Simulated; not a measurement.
The electronic bands computed for (9,0) C nanotube.

Level of theory: DFT PBE, plane waves, PAW; bands of a perfect wire. Run with cutoff 420 eV, 1×1×19 k-mesh, Fermi-Dirac occupations, smearing width 0.05 eV, PAW set soft 2. The program's warnings: xc potential rough in thin density.

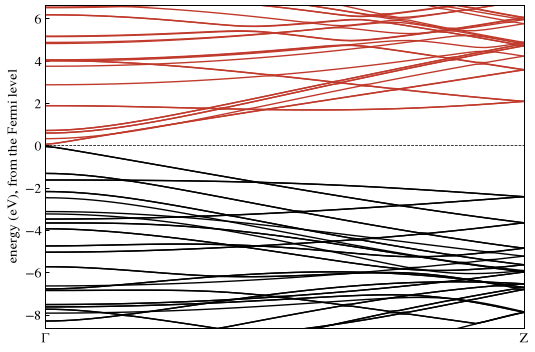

Electronic bands along the path; lines of filled and empty bands in two colours.

Describe the result.

On this path the gap is direct, 0.10 eV, with the valence top at Γ and the conduction bottom at Γ. The 144 valence electrons fill 72 bands exactly, which allows a gap.

Cost of the run (SCF, bands and DOS, PBE, C, 36 atoms, k-mesh 1×1×19, cutoff 420 eV): 1.7 min of wall time on 4 threads of Arm Neoverse V1, shared host.

[Hosts, paths, dates, database ids (printed as entryN), source tags and the programs' standing remarks are cut or masked in the printed files.]
